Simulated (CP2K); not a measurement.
# GFN2-xTB run of C2H7NO2Si (SMILES OC/C(O)=N\[SiH3])

Aim: the vertical electron affinity of C2H7NO2Si at GFN2-xTB, from 2 runs. 

Program for the calculation: CP2K 2026.2.

6 further runs of the same task are left out: 2 that didn't finish, 4 set aside as unsound or not needed.

### 1 Starting point

The species is C2H7NO2Si (13 atoms), meant as a singlet with charge 0. SMILES: `OC/C(O)=N\[SiH3]`. Geometry: a rough force-field guess. This is one conformer, not always the lowest.

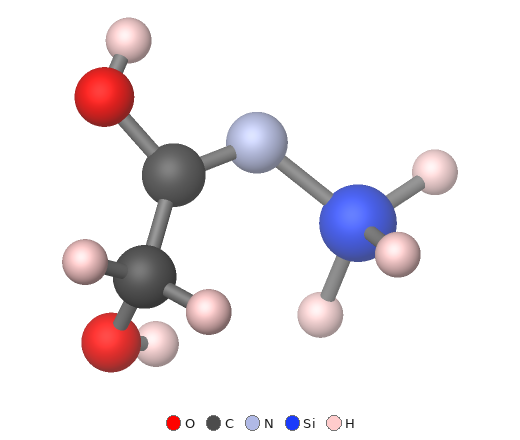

Viewed from a chosen angle; oxygen red, carbon dark grey, nitrogen light blue, silicon blue, hydrogen pink.

### 2 Energy and gradient at GFN2-xTB

job.inp

```
&GLOBAL
  PROJECT job
  RUN_TYPE ENERGY_FORCE
  PRINT_LEVEL MEDIUM
&END GLOBAL

&FORCE_EVAL
  METHOD QS
  &DFT
    CHARGE 0
    MULTIPLICITY 1
    # Quickstep
    &QS
      METHOD XTB
      EPS_DEFAULT 1.0E-10
      &XTB
        GFN_TYPE TBLITE
        &TBLITE
          METHOD GFN2
        &END TBLITE
        CHECK_ATOMIC_CHARGES F
      &END XTB
    &END QS
    # no periodic images
    &POISSON
      PERIODIC NONE
      POISSON_SOLVER ANALYTIC
    &END POISSON
    &SCF
      SCF_GUESS ATOMIC
      EPS_SCF 1.0E-07
      MAX_SCF 150
      ADDED_MOS 4
      &DIAGONALIZATION
        ALGORITHM STANDARD
      &END DIAGONALIZATION
      &MIXING
        METHOD DIRECT_P_MIXING
        ALPHA 0.4
      &END MIXING
      &SMEAR ON
        METHOD FERMI_DIRAC
        ELECTRONIC_TEMPERATURE [K] 300
      &END SMEAR
    &END SCF
    &PRINT
      &MOMENTS
        PERIODIC F
        REFERENCE COM
        MAX_MOMENT 1
      &END MOMENTS
      &MO ON
        ENERGIES T
        OCCUPATION_NUMBERS T
        NDIGITS 6
        &EACH
          QS_SCF 0
        &END EACH
        ADD_LAST NUMERIC
      &END MO
      &HIRSHFELD OFF
      &END HIRSHFELD
    &END PRINT
  &END DFT
  &SUBSYS
    # vacuum box
    &CELL
      ABC [angstrom] 14.2 14.5 12.3
      PERIODIC NONE
    &END CELL
    &COORD
      SCALED T
      O    0.35284155   0.52502069   0.45013821
      C    0.41688380   0.54908276   0.53004065
      C    0.51304577   0.56462069   0.48250407
      O    0.54055986   0.65460690   0.46645528
      N    0.58091197   0.50742069   0.45416260
      Si   0.56717958   0.39121379   0.47164228
      H    0.37591901   0.47815172   0.40538211
      H    0.39708099   0.61348276   0.57097561
      H    0.41809507   0.49567586   0.59461789
      H    0.59809507   0.65601379   0.43672358
      H    0.47958099   0.36315862   0.41479675
      H    0.55663028   0.37166897   0.59056098
      H    0.64715845   0.34398621   0.42573984
    &END COORD
  &END SUBSYS
  &PRINT
    &FORCES ON
    &END FORCES
  &END PRINT
&END FORCE_EVAL
```

Launch:

```
OMP_NUM_THREADS=1 cp2k.psmp -i job.inp -o job.out
```

The program printed:

```text
CP2K| version string:                                       CP2K version 2026.2
[...]
 GLOBAL| Method name                                                        CP2K
[...]
 GLOBAL| Run type                                                   ENERGY_FORCE
[...]
                             - Atoms:                                         13
[...]
                             - Spherical basis functions:                     36
[...]
 Number of electrons:                                                         36
[...]
  *** SCF run converged in    19 steps ***
[...]
  Fermi energy:                                                -0.30677236876920
[...]
 TB_DIPOLE| Moment [Debye]          0.69189453      -0.14650924       0.17357943
 TB_DIPOLE| Derivative [a.u.]       0.00000000       0.00000000       0.00000000
[...]
 ENERGY| Total FORCE_EVAL ( QS ) energy [hartree]            -20.624284808451655
 FORCES| Atomic forces [hartree/bohr]
 FORCES|   Atom     x               y               z               |f|
 FORCES|      1 -2.60562704E-02  2.61024671E-02  7.89879053E-03   3.77181509E-02
 FORCES|      2  1.40596649E-02  6.89321262E-04  1.26791116E-02   1.89448993E-02
 FORCES|      3  7.93495397E-02 -9.11299397E-04 -2.13381780E-02   8.21735831E-02
 FORCES|      4 -9.79320147E-02 -1.55661288E-02  4.15602930E-02   1.07518565E-01
 FORCES|      5 -5.55120297E-02  2.86935361E-02  1.83877519E-02   6.51384209E-02
 FORCES|      6 -9.32887467E-03 -1.42461494E-02  9.98502312E-03   1.97403486E-02
 FORCES|      7  1.30513963E-02 -2.19267228E-02 -1.38957436E-02   2.90553232E-02
 FORCES|      8 -6.66334703E-03 -1.17235607E-04 -8.19133793E-03   1.05599221E-02
 FORCES|      9  6.91985622E-03  2.40073357E-04 -4.62879725E-03   8.32873395E-03
 FORCES|     10  7.29460490E-02 -4.08471655E-04 -3.24839070E-02   7.98529719E-02
 FORCES|     11  3.32999467E-03 -2.74336519E-03  2.25981649E-03   4.87049152E-03
 FORCES|     12  8.30833320E-04 -5.35454216E-05 -9.84595740E-03   9.88109449E-03
 FORCES|     13  5.00520243E-03  2.47520492E-04 -2.38686554E-03   5.55071570E-03
[...]
```

Run time: 0.3 s. Hardware: 1 thread of Arm Neoverse V1, shared host.

### 3 The doublet anion

job.inp

```
&GLOBAL
  PROJECT job
  RUN_TYPE ENERGY_FORCE
  PRINT_LEVEL MEDIUM
&END

&FORCE_EVAL
  METHOD QS
  &DFT
    CHARGE -1
    MULTIPLICITY 2
    LSD T
    &QS
      METHOD XTB
      EPS_DEFAULT 1.0E-10
      &XTB
        GFN_TYPE TBLITE
        &TBLITE
          METHOD GFN2
        &END
        CHECK_ATOMIC_CHARGES F
      &END
    &END
    &POISSON
      PERIODIC NONE
      POISSON_SOLVER ANALYTIC
    &END
    &SCF
      SCF_GUESS ATOMIC
      EPS_SCF 1.0E-07
      MAX_SCF 150
      ADDED_MOS 4
      &DIAGONALIZATION
        ALGORITHM STANDARD
      &END
      &MIXING
        METHOD DIRECT_P_MIXING
        ALPHA 0.4
      &END
    &END
    &PRINT
      &MOMENTS
        PERIODIC F
        REFERENCE COM
        MAX_MOMENT 1
      &END
      &MO ON
        ENERGIES T
        OCCUPATION_NUMBERS T
        NDIGITS 6
        &EACH
          QS_SCF 0
        &END
        ADD_LAST NUMERIC
      &END
      &HIRSHFELD OFF
      &END
    &END
  &END
  &SUBSYS
    &CELL
      ABC [angstrom] 14.2 14.5 12.3
      PERIODIC NONE
    &END
    &COORD
      SCALED T
      O    0.35284155   0.52502069   0.45013821
      C    0.41688380   0.54908276   0.53004065
      C    0.51304577   0.56462069   0.48250407
      O    0.54055986   0.65460690   0.46645528
      N    0.58091197   0.50742069   0.45416260
      Si   0.56717958   0.39121379   0.47164228
      H    0.37591901   0.47815172   0.40538211
      H    0.39708099   0.61348276   0.57097561
      H    0.41809507   0.49567586   0.59461789
      H    0.59809507   0.65601379   0.43672358
      H    0.47958099   0.36315862   0.41479675
      H    0.55663028   0.37166897   0.59056098
      H    0.64715845   0.34398621   0.42573984
    &END
  &END
  &PRINT
    &FORCES ON
    &END
  &END
&END
```

Launch:

```
OMP_NUM_THREADS=1 cp2k.psmp -i job.inp -o job.out
```

The program printed:

```text
CP2K| version string:                                       CP2K version 2026.2
[...]
 GLOBAL| Method name                                                        CP2K
[...]
 GLOBAL| Run type                                                   ENERGY_FORCE
[...]
                             - Atoms:                                         13
[...]
                             - Spherical basis functions:                     36
[...]
 Number of electrons:                                                         19
[...]
  *** SCF run converged in    23 steps ***
[...]
  Fermi energy:                                                -0.02203928598607
[...]
 TB_DIPOLE| Moment [Debye]         -0.69665249       1.18256598      -0.29772660
 TB_DIPOLE| Derivative [a.u.]       0.00000000       0.00000000       0.00000000
[...]
 ENERGY| Total FORCE_EVAL ( QS ) energy [hartree]            -20.775185220517301
 FORCES| Atomic forces [hartree/bohr]
 FORCES|   Atom     x               y               z               |f|
 FORCES|      1 -5.09383941E-02  2.08550538E-02  6.05488904E-04   5.50456163E-02
 FORCES|      2  4.10687173E-02  8.79142034E-03  1.55363313E-02   4.47806454E-02
 FORCES|      3 -6.52726834E-03 -1.58452832E-02  9.15945147E-03   1.94312579E-02
 FORCES|      4 -7.71829924E-02  5.65839071E-02  3.33462493E-02   1.01345573E-01
 FORCES|      5  1.07497415E-02 -5.75883822E-02 -2.35392910E-03   5.86303649E-02
 FORCES|      6  7.78620090E-04  4.88591590E-02  5.61636127E-04   4.88685901E-02
 FORCES|      7  1.98627546E-02 -2.11423215E-02 -1.26177507E-02   3.16343865E-02
 FORCES|      8 -8.77819624E-03  1.38801643E-04 -7.92507008E-03   1.18272030E-02
 FORCES|      9  2.66763541E-03 -2.64019533E-03 -3.69676963E-03   5.26811312E-03
 FORCES|     10  6.93055150E-02 -7.86500417E-03 -3.07622216E-02   7.62327159E-02
 FORCES|     11 -6.34105417E-03 -1.24313032E-02  1.49055620E-03   1.40345297E-02
 FORCES|     12 -2.96721240E-03 -1.15462733E-02 -3.88925981E-04   1.19277844E-02
 FORCES|     13  8.30213375E-03 -6.16957901E-03 -2.95504620E-03   1.07573895E-02
[...]
```

Wall time 0.36 s (1 thread of Arm Neoverse V1, shared host).

### 4 Outcome

Level: GFN2-xTB.

```
                                                    quantity         value
                             singlet C2H7NO2Si: total energy  -20.62428 Eh
singlet C2H7NO2Si: dipole moment (from atomic charges alone)        0.73 D
                              singlet C2H7NO2Si: HOMO energy     -10.63 eV
                              singlet C2H7NO2Si: LUMO energy      -7.47 eV
                            singlet C2H7NO2Si: HOMO–LUMO gap       3.16 eV
                 singlet C2H7NO2Si: largest force on an atom    5.529 eV/Å
                                 doublet anion: total energy  -20.77519 Eh
           doublet anion: HOMO energy (highest over α and β)      -0.81 eV
            doublet anion: LUMO energy (lowest over α and β)      -0.39 eV
                     doublet anion: largest force on an atom    5.211 eV/Å
           vertical electron affinity (to the doublet anion)      4.106 eV
```

In words: At fixed nuclei the extra electron is bound by 4.11 eV (396 kJ/mol). The largest force (singlet C2H7NO2Si) is 5.53 eV/Å: the shape isn't a stationary point for this species at this level. A minimal valence basis can't be trusted even for the sign of an electron affinity. No empirical shift is applied, and without it xTB methods put this difference several eV too high. The dipole (singlet C2H7NO2Si) comes from point charges on the atoms alone, without atomic dipoles, so it is partial.
